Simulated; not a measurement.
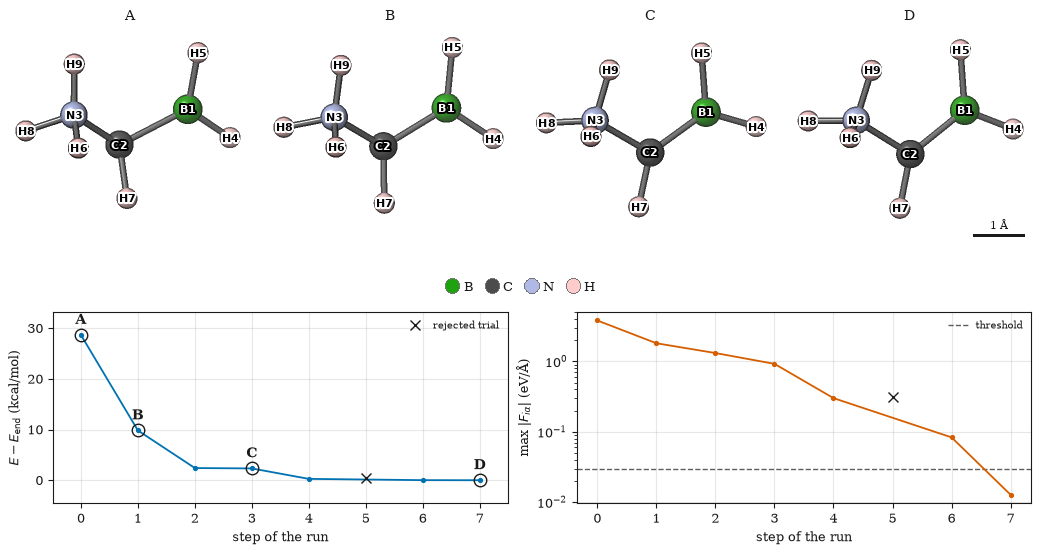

Frames of a relaxation of CH6BN, marked on the history of the run. The picture is a ball-and-stick view, seen at a tilt.

Method: RKS PBE-D4/def2-SVP. Set-up: force threshold 0.03 eV/Å; at most 250 steps.

What happens along the run?

Over 6 accepted moves (7 points after the start) the energy falls by 28.7 kcal/mol. The largest force component goes from 3.8 to 0.013 eV/Å. The line search rejected the trial step at point 5 of the run, counted from 0. The atom that moves furthest after the best rigid fit is H9 (0.39 Å). By element the largest moves are H 0.39 Å, C 0.34 Å, N 0.12 Å, B 0.07 Å. Among the contacts that change: B1–C2 1.542 → 1.455 Å, C2–N3 1.448 → 1.494 Å, B1–H5 1.199 → 1.243 Å, N3–H8 1.011 → 1.041 Å. Among the angles between lasting bonds that change: H6–N3–H9 133.3° → 107.5°, B1–C2–H7 110.6° → 133.6°, H6–N3–H8 88.6° → 105.9°. The run took 9 s on 2 threads of Arm Neoverse V1, with other jobs on the host. From step 0 to 1: H5 moves most (0.20 Å), energy −18.8 kcal/mol. From step 1 to 3: H4 moves most (0.30 Å), energy −7.49 kcal/mol. From step 3 to 7: H5 moves most (0.11 Å), energy −2.33 kcal/mol.

| step | E − E(0), kcal/mol | largest force component, eV/Å | note |
| --- | --- | --- | --- |
| 0 | 0.00 | 3.8156 |  |
| 1 | -18.84 | 1.8098 |  |
| 2 | -26.26 | 1.3138 |  |
| 3 | -26.33 | 0.9227 |  |
| 4 | -28.40 | 0.3005 |  |
| 5 | -28.26 | 0.3122 | rejected |
| 6 | -28.65 | 0.0832 |  |
| 7 | -28.66 | 0.0127 |  |
